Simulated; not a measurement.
## Pt3F: geometry relaxation (part 1 of 2)

- system: Pt3F (P1, 8 atoms in the cell)
- method: DFT PBE, scalar-relativistic, plane waves, PAW

The structure was made by swapping elements on the sites of another compound; it need not be a known phase. The run did not end well. It belongs to a series of runs on one base structure; here: anti-ReO3 type (Pm-3m, No. 221); cell x2, atoms moved at random (sigma 0.1 Å) and cell strained at random (1.5 %), then relaxed without symmetry.

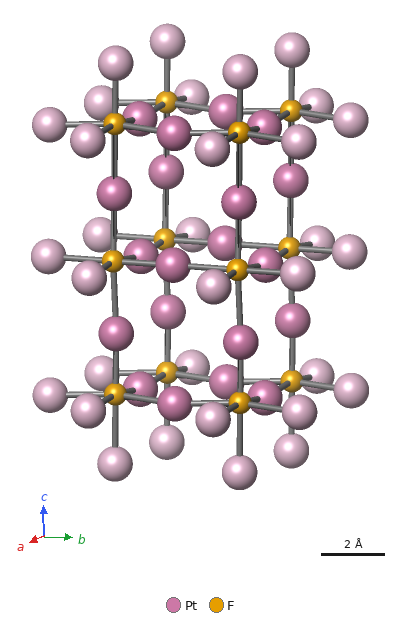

Figure 1. The structure as given in the input (ball-and-stick view of the cell of the calculation, set on other vectors, seen slightly off an axis; neighbours outside the cell are drawn fainter). Near neighbours in the crystal (not all of them lie inside the picture): Pt has 2 F at 1.95 to 2.39 Å; F has 6 Pt at 1.95 to 2.39 Å.

**Input file**
```yaml
crystal:
  lattice:
    - [-4.3789826934, -0.0173089782, 0.0107943788]
    - [0.0107943788, 0.0122000625, -4.259579236]
    - [-0.0346179564, -8.8720488077, 0.024400125]
  atoms:
    - { symbol: Pt, position: [0.5046995019, -0.0417618889, -0.000951061] }
    - { symbol: Pt, position: [0.4758186634, -0.0007579509, 0.5075749708] }
    - { symbol: Pt, position: [-0.0163579644, 0.0512798351, 0.7526201503] }
    - { symbol: Pt, position: [0.0095789047, 0.0187155438, 0.2379812658] }
    - { symbol: Pt, position: [0.0128199567, 0.4715634975, -0.0039579191] }
    - { symbol: Pt, position: [0.0151027279, 0.4877996365, 0.4858775769] }
    - { symbol: F, position: [0.0034891649, 0.0160305899, 0.0138249604] }
    - { symbol: F, position: [-0.005150955, -0.0028692629, 0.5070300558] }
basis:
  ecutwfc: 420
kpoints:
  mp_grid: { grid: [6, 6, 4] }
hamiltonian:
  xc: pbe
scf:
  occupations: { method: gaussian, width: 0.1 }
output:
  forces: true
  stress: true
  eigenvalues: true
relax:
  adjacent_minimum: "off"
  f_tol: 0.015
  max_steps: 120
  cell: { stress_tol: 0.15 }
```

Hardware: 1 thread of Intel Xeon @ 2.50GHz (Skylake/Cascade Lake), 32 GiB of memory available, shared host.

Run as:
```bash
dft run input.yaml --threads 1 --pin off --max-ram 2560MiB --backend cpu --events-out ev --progress --plain --runs-dir out
```

**The program's output**
```
Engine: dft, x86_64-unknown-linux-gnu
Pseudopotentials: kind: paw
Pseudopotential: Pt, paw, valence charge 18, recommended cutoff 420 eV (normal), Pt.paw
Pseudopotential: F, paw, valence charge 7, recommended cutoff 420 eV (normal), F.paw
Functional definition: PBE
  parameter kappa = 0.804
  parameter beta = 0.06672455060314922
  exchange = pbe_x(kappa = kappa, mu = beta*pi^2/3)
  correlation = pbe_c(beta = beta)
Crystal: 8 atoms, lattice volume = 165.482 Å³
Basis set: ecut = 420 eV, 3221 PW (Γ), exchange–correlation on 60×60×120 points (8 copies of the dense FFT grid, shifted against one another)
Bands: 74, of which v1, the nominal top of the filled ones, is band 61 counted from 1 (60 counted from 0)
Symmetry: 1 space group operations
Space group: P1 (ITA 1), of the structure as read, at distance tolerance 5.5e-5 Å
k-points: 76 of 144 (time reversal used)
Non-local potential: Pt, projectors of the file, l = 0: 3, l = 1: 2, l = 2: 2, l = 3: 1
Non-local potential: F, projectors of the file, l = 0: 2, l = 1: 2, l = 2: 1
PAW form: soft (Blöchl's): semilocal exchange-correlation on the pseudo side does not see the compensation charge
PAW one-centre angular grid: Pt, 590 points (default); XC on 64 Gauss nodes
PAW one-centre angular grid: F, 110 points (default); XC on 64 Gauss nodes
Initial density: superposition of atomic densities (neutral atoms: chi_scale 0, normalization atom), corrected by the library's trained network
Initial wavefunctions: pseudopotential atomic-orbital guess
Functional: x = pbe(κ = 0.804, μ = 0.2195149727645171), c = pbe(β = 0.06672455060314922)
SCF iter   1: F=—  HF=-76737.265864 eV  |F-HF|=—  |Δ(HF+E_count)|=         —  Δρ=2.65e-2  dr2=2.23e0  ethr=1.77e-3  ⟨swp⟩=6.0  Hψ=19916  notcnv=0  defer=29
preconditioner: auto → LDOS  [metal: Δε(μ)=0.000 eV  Ē_g=6.894 eV  σ=0.100 eV  W_gap=0.00  n_scr=52 (ndim 8)  ℏωp=24.2 eV  f_vac=0.113  D(μ)=19.41/eV (n_scr^D=268)  β→1.0]
SCF iter   2: F=—  HF=-76737.214834 eV  |F-HF|=—  |Δ(HF+E_count)|=   5.10e-2  Δρ=1.99e-2  dr2=3.13e-1  ethr=1.77e-3  ⟨swp⟩=2.0  Hψ=7036  notcnv=0  defer=327
SCF iter   3: F=—  HF=-76737.140657 eV  |F-HF|=—  |Δ(HF+E_count)|=   7.42e-2  Δρ=7.11e-3  dr2=2.00e-1  ethr=2.56e-4  ⟨swp⟩=3.0  Hψ=10215  notcnv=0  defer=327
SCF iter   4: F=—  HF=-76737.134080 eV  |F-HF|=—  |Δ(HF+E_count)|=   6.58e-3  Δρ=3.65e-3  dr2=2.53e-2  ethr=1.64e-4  ⟨swp⟩=1.0  Hψ=5331  notcnv=0  defer=327
SCF iter   5: F=—  HF=-76737.131333 eV  |F-HF|=—  |Δ(HF+E_count)|=   2.75e-3  Δρ=1.89e-3  dr2=6.31e-3  ethr=2.07e-5  ⟨swp⟩=1.0  Hψ=5297  notcnv=0  defer=327
SCF iter   6: F=—  HF=-76737.130556 eV  |F-HF|=—  |Δ(HF+E_count)|=   7.78e-4  Δρ=1.03e-3  dr2=1.96e-3  ethr=5.17e-6  ⟨swp⟩=1.9  Hψ=5412  notcnv=0  defer=327
SCF iter   7: F=—  HF=-76737.130312 eV  |F-HF|=—  |Δ(HF+E_count)|=   2.43e-4  Δρ=5.38e-4  dr2=6.06e-4  ethr=1.61e-6  ⟨swp⟩=1.7  Hψ=5360  notcnv=0  defer=327
SCF iter   8: F=—  HF=-76737.130255 eV  |F-HF|=—  |Δ(HF+E_count)|=   5.76e-5  Δρ=1.84e-4  dr2=6.57e-5  ethr=4.97e-7  ⟨swp⟩=1.9  Hψ=5489  notcnv=0  defer=327
SCF iter   9: F=—  HF=-76737.130006 eV  |F-HF|=—  |Δ(HF+E_count)|=   2.49e-4  Δρ=9.86e-5  dr2=2.32e-5  ethr=5.39e-8  ⟨swp⟩=2.0  Hψ=7867  notcnv=0  defer=327
SCF iter  10: F=—  HF=-76737.130004 eV  |F-HF|=—  |Δ(HF+E_count)|=   1.32e-6  Δρ=5.55e-5  dr2=7.44e-6  ethr=1.90e-8  ⟨swp⟩=1.0  Hψ=5302  notcnv=0  defer=327
SCF iter  11: F=—  HF=-76737.130004 eV  |F-HF|=—  |Δ(HF+E_count)|=   7.64e-7  Δρ=1.74e-5  dr2=6.07e-7  ethr=6.09e-9  ⟨swp⟩=1.9  Hψ=5441  notcnv=0  defer=327
SCF iter  12: F=—  HF=-76737.130004 eV  |F-HF|=—  |Δ(HF+E_count)|=   3.44e-8  Δρ=7.41e-6  dr2=1.17e-7  ethr=4.98e-10  ⟨swp⟩=2.6  Hψ=7904  notcnv=0  defer=327
SCF iter  13: F=-76737.130004 eV  HF=-76737.130004 eV  |F-HF|=2.26e-8  |Δ(HF+E_count)|=   1.46e-8  Δρ=3.07e-6  dr2=2.74e-8  ethr=8.20e-11  ⟨swp⟩=9.4  Hψ=20312  notcnv=0
SCF 1 converged in 13 iterations: F = -76737.130004 eV  dr2 = 2.74e-8
  greatest PAW one-centre occupation: 1.000 electrons in one spin orbital (limit 2), on the Pt atom at site 4 (counted from 0), in its partial waves of l = 0
relax step   1: F+E_penalty+E_count = -76737.13000358 eV  Δ(F+E_penalty+E_count) = +0.000e0 eV  max|allowed force component| = 3.330e0 eV/Å  Δτ_max = 0.0000 Å  P = +3.152 GPa  Ω = 165.482 Å³  (13 SCF iters, dr2 threshold 1.00e-7 eV, accepted)
Crystal: 8 atoms, lattice volume = 164.891 Å³
Basis set: ecut = 420 eV, 3215 PW (Γ), exchange–correlation on 60×60×120 points (8 copies of the dense FFT grid, shifted against one another)
Initial density: handed on by an earlier stage of this run
Initial wavefunctions: those handed on with the density
iter 1 solved again at ethr=1.14e-3 eV; its pass at ethr=3.10e-3 eV (dr2=1.39e0 eV) is discarded
SCF iter   1: F=—  HF=-76738.530396 eV  |F-HF|=—  |Δ(HF+E_count)|=         —  Δρ=2.91e-2  dr2=1.39e0  ethr=1.14e-3  ⟨swp⟩=2.0  Hψ=26220  notcnv=0
preconditioner: auto → LDOS  [metal: Δε(μ)=0.003 eV  Ē_g=6.853 eV  σ=0.100 eV  W_gap=0.02  n_scr=50 (ndim 8)  ℏωp=24.2 eV  f_vac=0.107  D(μ)=20.81/eV (n_scr^D=310)  β→1.0]
SCF iter   2: F=—  HF=-76738.485257 eV  |F-HF|=—  |Δ(HF+E_count)|=   4.51e-2  Δρ=2.08e-2  dr2=8.95e-1  ethr=1.14e-3  ⟨swp⟩=3.1  Hψ=11243  notcnv=0
SCF iter   3: F=—  HF=-76738.258371 eV  |F-HF|=—  |Δ(HF+E_count)|=   2.27e-1  Δρ=5.19e-3  dr2=1.05e-1  ethr=7.34e-4  ⟨swp⟩=2.0  Hψ=9284  notcnv=0  defer=3
SCF iter   4: F=—  HF=-76738.252365 eV  |F-HF|=—  |Δ(HF+E_count)|=   6.01e-3  Δρ=2.77e-3  dr2=2.49e-2  ethr=8.58e-5  ⟨swp⟩=1.0  Hψ=5753  notcnv=0  defer=3
SCF iter   5: F=—  HF=-76738.250871 eV  |F-HF|=—  |Δ(HF+E_count)|=   1.49e-3  Δρ=1.49e-3  dr2=6.52e-3  ethr=2.04e-5  ⟨swp⟩=1.0  Hψ=5579  notcnv=0  defer=3
SCF iter   6: F=—  HF=-76738.250359 eV  |F-HF|=—  |Δ(HF+E_count)|=   5.12e-4  Δρ=6.23e-4  dr2=6.54e-4  ethr=5.34e-6  ⟨swp⟩=1.0  Hψ=5573  notcnv=0  defer=3
SCF iter   7: F=—  HF=-76738.250377 eV  |F-HF|=—  |Δ(HF+E_count)|=   1.76e-5  Δρ=2.72e-4  dr2=1.53e-4  ethr=5.36e-7  ⟨swp⟩=2.1  Hψ=8198  notcnv=0  defer=3
SCF iter   8: F=—  HF=-76738.250374 eV  |F-HF|=—  |Δ(HF+E_count)|=   2.49e-6  Δρ=1.34e-4  dr2=3.86e-5  ethr=1.25e-7  ⟨swp⟩=1.1  Hψ=5557  notcnv=0  defer=3
SCF iter   9: F=—  HF=-76738.250372 eV  |F-HF|=—  |Δ(HF+E_count)|=   2.40e-6  Δρ=6.00e-5  dr2=7.43e-6  ethr=3.16e-8  ⟨swp⟩=1.0  Hψ=5558  notcnv=0  defer=3
SCF iter  10: F=—  HF=-76738.250371 eV  |F-HF|=—  |Δ(HF+E_count)|=   7.14e-7  Δρ=3.00e-5  dr2=2.29e-6  ethr=6.09e-9  ⟨swp⟩=1.6  Hψ=5736  notcnv=0  defer=3
SCF iter  11: F=-76738.250371 eV  HF=-76738.250371 eV  |F-HF|=3.13e-7  |Δ(HF+E_count)|=   8.35e-8  Δρ=1.16e-5  dr2=3.61e-7  ethr=6.56e-10  ⟨swp⟩=4.9  Hψ=18292  notcnv=0
SCF 2 converged in 11 iterations: F = -76738.250371 eV  dr2 = 3.61e-7
relax step   2: F+E_penalty+E_count = -76738.25037073 eV  Δ(F+E_penalty+E_count) = -1.120e0 eV  max|allowed force component| = 1.445e0 eV/Å  Δτ_max = 0.1950 Å  P = +1.640 GPa  Ω = 164.891 Å³  energy of the carried Pulay correction = +6.396e-4 eV  (11 SCF iters, dr2 threshold 8.00e-7 eV, accepted)
Crystal: 8 atoms, lattice volume = 164.138 Å³
Basis set: ecut = 420 eV, 3203 PW (Γ), exchange–correlation on 60×60×120 points (8 copies of the dense FFT grid, shifted against one another)
iter 1 solved again at ethr=1.84e-3 eV; its pass at ethr=3.10e-3 eV (dr2=2.24e0 eV) is discarded
SCF iter   1: F=—  HF=-76739.618574 eV  |F-HF|=—  |Δ(HF+E_count)|=         —  Δρ=3.21e-2  dr2=2.24e0  ethr=1.84e-3  ⟨swp⟩=1.9  Hψ=26249  notcnv=0
preconditioner: auto → LDOS  [metal: Δε(μ)=0.002 eV  Ē_g=6.927 eV  σ=0.100 eV  W_gap=0.01  n_scr=50 (ndim 8)  ℏωp=24.2 eV  f_vac=0.109  D(μ)=19.56/eV (n_scr^D=278)  β→1.0]
SCF iter   2: F=—  HF=-76739.581475 eV  |F-HF|=—  |Δ(HF+E_count)|=   3.71e-2  Δρ=2.39e-2  dr2=1.17e0  ethr=1.84e-3  ⟨swp⟩=2.6  Hψ=9358  notcnv=0
SCF iter   3: F=—  HF=-76739.338629 eV  |F-HF|=—  |Δ(HF+E_count)|=   2.43e-1  Δρ=7.58e-3  dr2=2.49e-1  ethr=9.60e-4  ⟨swp⟩=2.0  Hψ=9333  notcnv=0  defer=26
SCF iter   4: F=—  HF=-76739.326186 eV  |F-HF|=—  |Δ(HF+E_count)|=   1.24e-2  Δρ=3.94e-3  dr2=6.49e-2  ethr=2.04e-4  ⟨swp⟩=1.0  Hψ=5922  notcnv=0  defer=26
SCF iter   5: F=—  HF=-76739.322577 eV  |F-HF|=—  |Δ(HF+E_count)|=   3.61e-3  Δρ=1.88e-3  dr2=9.71e-3  ethr=5.32e-5  ⟨swp⟩=1.0  Hψ=5684  notcnv=0  defer=26
SCF iter   6: F=—  HF=-76739.322118 eV  |F-HF|=—  |Δ(HF+E_count)|=   4.59e-4  Δρ=6.33e-4  dr2=8.47e-4  ethr=7.96e-6  ⟨swp⟩=1.0  Hψ=5597  notcnv=0  defer=26
SCF iter   7: F=—  HF=-76739.322119 eV  |F-HF|=—  |Δ(HF+E_count)|=   1.83e-6  Δρ=2.49e-4  dr2=1.48e-4  ethr=6.94e-7  ⟨swp⟩=1.1  Hψ=5452  notcnv=0  defer=26
SCF iter   8: F=—  HF=-76739.321987 eV  |F-HF|=—  |Δ(HF+E_count)|=   1.33e-4  Δρ=1.25e-4  dr2=4.10e-5  ethr=1.22e-7  ⟨swp⟩=2.3  Hψ=7299  notcnv=0  defer=26
SCF iter   9: F=—  HF=-76739.321986 eV  |F-HF|=—  |Δ(HF+E_count)|=   9.26e-7  Δρ=6.20e-5  dr2=1.15e-5  ethr=3.36e-8  ⟨swp⟩=1.1  Hψ=5324  notcnv=0  defer=26
SCF iter  10: F=—  HF=-76739.321985 eV  |F-HF|=—  |Δ(HF+E_count)|=   8.68e-7  Δρ=3.02e-5  dr2=2.43e-6  ethr=9.44e-9  ⟨swp⟩=1.1  Hψ=5325  notcnv=0  defer=26
SCF iter  11: F=-76739.321985 eV  HF=-76739.321985 eV  |F-HF|=3.97e-7  |Δ(HF+E_count)|=   3.58e-8  Δρ=1.35e-5  dr2=4.89e-7  ethr=6.56e-10  ⟨swp⟩=8.2  Hψ=20402  notcnv=0
SCF 3 converged in 11 iterations: F = -76739.321985 eV  dr2 = 4.89e-7
relax step   3: F+E_penalty+E_count = -76739.32198472 eV  Δ(F+E_penalty+E_count) = -1.072e0 eV  max|allowed force component| = 1.854e0 eV/Å  Δτ_max = 0.1951 Å  P = +2.182 GPa  Ω = 164.138 Å³  energy of the carried Pulay correction = +1.456e-3 eV  (11 SCF iters, dr2 threshold 8.00e-7 eV, accepted)
Crystal: 8 atoms, lattice volume = 163.937 Å³
Basis set: ecut = 420 eV, 3199 PW (Γ), exchange–correlation on 60×60×120 points (8 copies of the dense FFT grid, shifted against one another)
iter 1 solved again at ethr=2.88e-3 eV; its pass at ethr=3.10e-3 eV (dr2=3.51e0 eV) is discarded
SCF iter   1: F=—  HF=-76740.892193 eV  |F-HF|=—  |Δ(HF+E_count)|=         —  Δρ=3.77e-2  dr2=3.51e0  ethr=2.88e-3  ⟨swp⟩=1.9  Hψ=26594  notcnv=0
preconditioner: auto → LDOS  [metal: Δε(μ)=0.007 eV  Ē_g=8.267 eV  σ=0.100 eV  W_gap=0.04  n_scr=50 (ndim 8)  ℏωp=24.9 eV  f_vac=0.118  D(μ)=15.66/eV (n_scr^D=192)  β→1.0]
SCF iter   2: F=—  HF=-76740.813252 eV  |F-HF|=—  |Δ(HF+E_count)|=   7.89e-2  Δρ=2.74e-2  dr2=1.55e0  ethr=2.88e-3  ⟨swp⟩=2.1  Hψ=9280  notcnv=0
SCF iter   3: F=—  HF=-76740.502222 eV  |F-HF|=—  |Δ(HF+E_count)|=   3.11e-1  Δρ=8.85e-3  dr2=3.08e-1  ethr=1.27e-3  ⟨swp⟩=2.0  Hψ=9354  notcnv=0  defer=52
SCF iter   4: F=—  HF=-76740.483782 eV  |F-HF|=—  |Δ(HF+E_count)|=   1.84e-2  Δρ=4.36e-3  dr2=7.50e-2  ethr=2.52e-4  ⟨swp⟩=1.0  Hψ=6281  notcnv=0  defer=52
SCF iter   5: F=—  HF=-76740.479398 eV  |F-HF|=—  |Δ(HF+E_count)|=   4.38e-3  Δρ=2.09e-3  dr2=1.54e-2  ethr=6.15e-5  ⟨swp⟩=1.0  Hψ=5379  notcnv=0  defer=52
SCF iter   6: F=—  HF=-76740.478714 eV  |F-HF|=—  |Δ(HF+E_count)|=   6.84e-4  Δρ=7.21e-4  dr2=2.15e-3  ethr=1.26e-5  ⟨swp⟩=1.0  Hψ=5284  notcnv=0  defer=52
SCF iter   7: F=—  HF=-76740.478619 eV  |F-HF|=—  |Δ(HF+E_count)|=   9.49e-5  Δρ=2.99e-4  dr2=3.26e-4  ethr=1.76e-6  ⟨swp⟩=1.1  Hψ=5357  notcnv=0  defer=52
SCF iter   8: F=—  HF=-76740.478626 eV  |F-HF|=—  |Δ(HF+E_count)|=   6.32e-6  Δρ=1.60e-4  dr2=7.73e-5  ethr=2.67e-7  ⟨swp⟩=1.7  Hψ=5510  notcnv=0  defer=52
SCF iter   9: F=—  HF=-76740.478622 eV  |F-HF|=—  |Δ(HF+E_count)|=   3.73e-6  Δρ=8.58e-5  dr2=2.54e-5  ethr=6.34e-8  ⟨swp⟩=1.4  Hψ=5353  notcnv=0  defer=52
SCF iter  10: F=—  HF=-76740.478620 eV  |F-HF|=—  |Δ(HF+E_count)|=   1.83e-6  Δρ=5.06e-5  dr2=8.29e-6  ethr=2.08e-8  ⟨swp⟩=1.5  Hψ=5492  notcnv=0  defer=52
SCF iter  11: F=-76740.478619 eV  HF=-76740.478620 eV  |F-HF|=5.56e-7  |Δ(HF+E_count)|=   5.47e-7  Δρ=1.78e-5  dr2=7.18e-7  ethr=6.56e-10  ⟨swp⟩=8.0  Hψ=21506  notcnv=0
SCF 4 converged in 11 iterations: F = -76740.478619 eV  dr2 = 7.18e-7
relax step   4: F+E_penalty+E_count = -76740.47861915 eV  Δ(F+E_penalty+E_count) = -1.157e0 eV  max|allowed force component| = 2.651e0 eV/Å  Δτ_max = 0.2000 Å  P = +3.758 GPa  Ω = 163.937 Å³  energy of the carried Pulay correction = +1.675e-3 eV  (11 SCF iters, dr2 threshold 8.00e-7 eV, accepted)
Crystal: 8 atoms, lattice volume = 163.870 Å³
Basis set: ecut = 420 eV, 3209 PW (Γ), exchange–correlation on 60×60×120 points (8 copies of the dense FFT grid, shifted against one another)
iter 1 solved again at ethr=2.26e-3 eV; its pass at ethr=3.10e-3 eV (dr2=2.76e0 eV) is discarded
SCF iter   1: F=—  HF=-76742.068914 eV  |F-HF|=—  |Δ(HF+E_count)|=         —  Δρ=3.64e-2  dr2=2.76e0  ethr=2.26e-3  ⟨swp⟩=2.0  Hψ=26882  notcnv=0
preconditioner: auto → LDOS  [metal: Δε(μ)=0.004 eV  Ē_g=8.347 eV  σ=0.100 eV  W_gap=0.02  n_scr=48 (ndim 8)  ℏωp=25.0 eV  f_vac=0.133  D(μ)=13.71/eV (n_scr^D=164)  β→1.0]
SCF iter   2: F=—  HF=-76741.994260 eV  |F-HF|=—  |Δ(HF+E_count)|=   7.47e-2  Δρ=2.55e-2  dr2=1.15e0  ethr=2.26e-3  ⟨swp⟩=2.3  Hψ=9305  notcnv=0
SCF iter   3: F=—  HF=-76741.710073 eV  |F-HF|=—  |Δ(HF+E_count)|=   2.84e-1  Δρ=8.07e-3  dr2=2.40e-1  ethr=9.42e-4  ⟨swp⟩=2.0  Hψ=9821  notcnv=0  defer=365
SCF iter   4: F=—  HF=-76741.686448 eV  |F-HF|=—  |Δ(HF+E_count)|=   2.36e-2  Δρ=3.81e-3  dr2=5.61e-2  ethr=1.97e-4  ⟨swp⟩=2.2  Hψ=7395  notcnv=0  defer=365
SCF iter   5: F=—  HF=-76741.683089 eV  |F-HF|=—  |Δ(HF+E_count)|=   3.36e-3  Δρ=1.97e-3  dr2=1.35e-2  ethr=4.60e-5  ⟨swp⟩=1.0  Hψ=5259  notcnv=0  defer=365
SCF iter   6: F=—  HF=-76741.682512 eV  |F-HF|=—  |Δ(HF+E_count)|=   5.76e-4  Δρ=6.02e-4  dr2=1.50e-3  ethr=1.11e-5  ⟨swp⟩=1.0  Hψ=5260  notcnv=0  defer=365
SCF iter   7: F=—  HF=-76741.682420 eV  |F-HF|=—  |Δ(HF+E_count)|=   9.27e-5  Δρ=2.58e-4  dr2=1.86e-4  ethr=1.23e-6  ⟨swp⟩=2.1  Hψ=7129  notcnv=0  defer=365
SCF iter   8: F=—  HF=-76741.682402 eV  |F-HF|=—  |Δ(HF+E_count)|=   1.79e-5  Δρ=1.42e-4  dr2=5.78e-5  ethr=1.52e-7  ⟨swp⟩=1.8  Hψ=6725  notcnv=0  defer=365
SCF iter   9: F=—  HF=-76741.682398 eV  |F-HF|=—  |Δ(HF+E_count)|=   3.55e-6  Δρ=6.46e-5  dr2=1.33e-5  ethr=4.73e-8  ⟨swp⟩=1.0  Hψ=5328  notcnv=0  defer=365
SCF iter  10: F=—  HF=-76741.682397 eV  |F-HF|=—  |Δ(HF+E_count)|=   1.00e-6  Δρ=3.02e-5  dr2=2.39e-6  ethr=1.09e-8  ⟨swp⟩=1.1  Hψ=5269  notcnv=0  defer=365
SCF iter  11: F=-76741.682397 eV  HF=-76741.682397 eV  |F-HF|=2.16e-7  |Δ(HF+E_count)|=   3.72e-8  Δρ=1.02e-5  dr2=2.68e-7  ethr=6.56e-10  ⟨swp⟩=9.4  Hψ=21600  notcnv=0
SCF 5 converged in 11 iterations: F = -76741.682397 eV  dr2 = 2.68e-7
relax step   5: F+E_penalty+E_count = -76741.68239700 eV  Δ(F+E_penalty+E_count) = -1.204e0 eV  max|allowed force component| = 3.446e0 eV/Å  Δτ_max = 0.1906 Å  P = +5.598 GPa  Ω = 163.870 Å³  energy of the carried Pulay correction = +1.748e-3 eV  (11 SCF iters, dr2 threshold 8.00e-7 eV, accepted)
Crystal: 8 atoms, lattice volume = 164.408 Å³
Basis set: ecut = 420 eV, 3223 PW (Γ), exchange–correlation on 60×60×120 points (8 copies of the dense FFT grid, shifted against one another)
iter 1 solved again at ethr=1.34e-3 eV; its pass at ethr=3.10e-3 eV (dr2=1.63e0 eV) is discarded
SCF iter   1: F=—  HF=-76742.963728 eV  |F-HF|=—  |Δ(HF+E_count)|=         —  Δρ=3.29e-2  dr2=1.63e0  ethr=1.34e-3  ⟨swp⟩=2.0  Hψ=27774  notcnv=0
preconditioner: auto → LDOS  [metal: Δε(μ)=0.004 eV  Ē_g=8.344 eV  σ=0.100 eV  W_gap=0.02  n_scr=48 (ndim 8)  ℏωp=24.9 eV  f_vac=0.147  D(μ)=13.65/eV (n_scr^D=164)  β→1.0]
SCF iter   2: F=—  HF=-76742.880705 eV  |F-HF|=—  |Δ(HF+E_count)|=   8.30e-2  Δρ=1.99e-2  dr2=6.93e-1  ethr=1.34e-3  ⟨swp⟩=2.6  Hψ=9399  notcnv=0
SCF iter   3: F=—  HF=-76742.713318 eV  |F-HF|=—  |Δ(HF+E_count)|=   1.67e-1  Δρ=6.58e-3  dr2=1.69e-1  ethr=5.68e-4  ⟨swp⟩=2.0  Hψ=9793  notcnv=0  defer=391
SCF iter   4: F=—  HF=-76742.695873 eV  |F-HF|=—  |Δ(HF+E_count)|=   1.74e-2  Δρ=3.53e-3  dr2=4.25e-2  ethr=1.39e-4  ⟨swp⟩=2.2  Hψ=7856  notcnv=0  defer=391
SCF iter   5: F=—  HF=-76742.692362 eV  |F-HF|=—  |Δ(HF+E_count)|=   3.51e-3  Δρ=1.65e-3  dr2=7.01e-3  ethr=3.48e-5  ⟨swp⟩=1.2  Hψ=5381  notcnv=0  defer=391
SCF iter   6: F=—  HF=-76742.691974 eV  |F-HF|=—  |Δ(HF+E_count)|=   3.88e-4  Δρ=5.32e-4  dr2=7.10e-4  ethr=5.74e-6  ⟨swp⟩=1.0  Hψ=5236  notcnv=0  defer=391
SCF iter   7: F=—  HF=-76742.691952 eV  |F-HF|=—  |Δ(HF+E_count)|=   2.21e-5  Δρ=1.94e-4  dr2=1.01e-4  ethr=5.82e-7  ⟨swp⟩=2.3  Hψ=7582  notcnv=0  defer=391
SCF iter   8: F=—  HF=-76742.691949 eV  |F-HF|=—  |Δ(HF+E_count)|=   3.19e-6  Δρ=1.00e-4  dr2=3.21e-5  ethr=8.29e-8  ⟨swp⟩=2.6  Hψ=7979  notcnv=0  defer=391
SCF iter   9: F=—  HF=-76742.691947 eV  |F-HF|=—  |Δ(HF+E_count)|=   2.08e-6  Δρ=4.22e-5  dr2=5.60e-6  ethr=2.63e-8  ⟨swp⟩=2.4  Hψ=7203  notcnv=0  defer=391
SCF iter  10: F=—  HF=-76742.691946 eV  |F-HF|=—  |Δ(HF+E_count)|=   4.47e-7  Δρ=1.83e-5  dr2=9.76e-7  ethr=4.59e-9  ⟨swp⟩=1.3  Hψ=5325  notcnv=0  defer=391
SCF iter  11: F=-76742.691946 eV  HF=-76742.691946 eV  |F-HF|=1.21e-7  |Δ(HF+E_count)|=   3.42e-9  Δρ=8.25e-6  dr2=1.57e-7  ethr=6.56e-10  ⟨swp⟩=9.2  Hψ=20494  notcnv=0
SCF 6 converged in 11 iterations: F = -76742.691946 eV  dr2 = 1.57e-7
```

Cost: the PBE cell relaxation behind this (8 atoms in its input) was stopped at its time limit after 13 min of wall time on one thread of Intel Xeon Platinum 8259CL (Skylake/Cascade Lake). The machine was shared, so the time is rough. The program was a development build.
